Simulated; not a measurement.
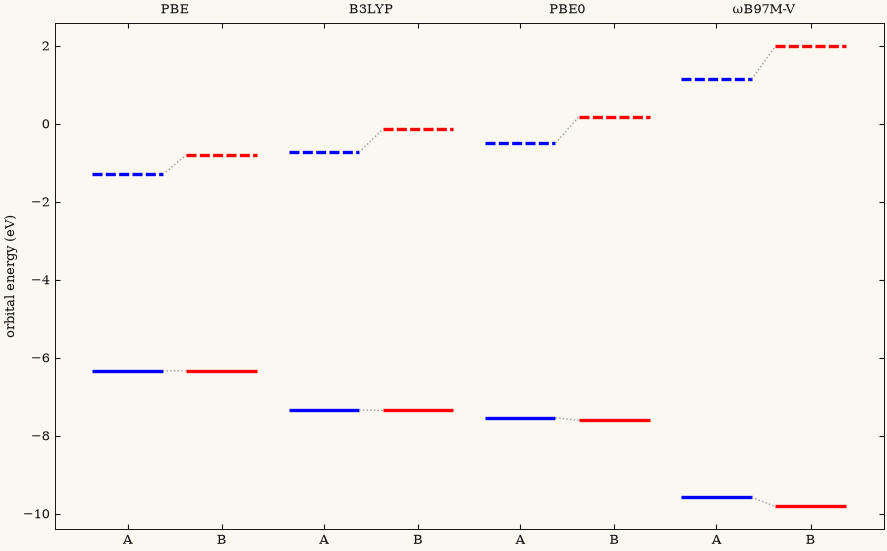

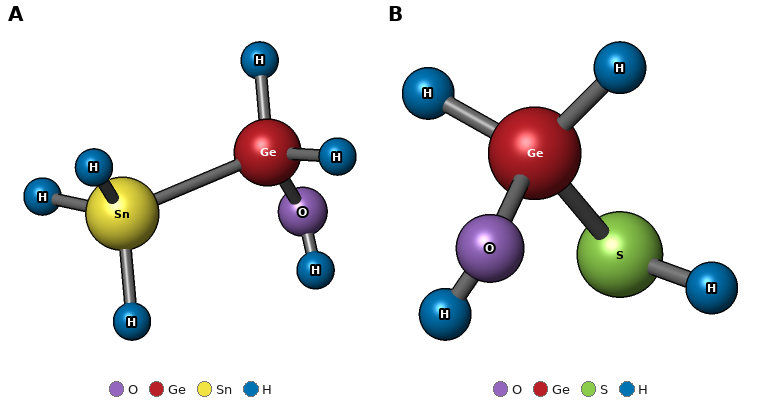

One change: A, SnGeH₆O (SMILES [OH][GeH2][SnH3]), becomes B, GeH₄SO (SMILES [OH][GeH2][SH]). SnH₃ on Ge is replaced by SH. HOMO (solid) and LUMO (dashed) computed in def2-TZVPP at PBE0-D4/def2-TZVP geometries, both minima by their frequencies, gas phase. Empty levels above zero depend strongly on the basis.

### What does the change do to HOMO and LUMO?

PBE: the HOMO hardly moves, the LUMO rises by 0.50 eV, and the separation goes from 5.04 to 5.54 eV. B3LYP: the HOMO hardly moves, the LUMO rises by 0.59 eV, and the separation goes from 6.61 to 7.21 eV. PBE0: the HOMO falls by 0.07 eV, the LUMO rises by 0.68 eV, and the separation goes from 7.04 to 7.79 eV. ωB97M-V: the HOMO falls by 0.23 eV, the LUMO rises by 0.84 eV, and the separation goes from 10.72 to 11.80 eV.

### Do the functionals agree on the effect?

They agree on the direction for both levels; the HOMO shift lies between −0.23 and 0.00 eV and the LUMO shift between 0.50 and 0.84 eV, while the separations themselves differ by up to 6.3 eV between functionals.

Known limits of this run: core potentials past krypton; spin-orbit coupling is left out, and with Sn it can shift these values.
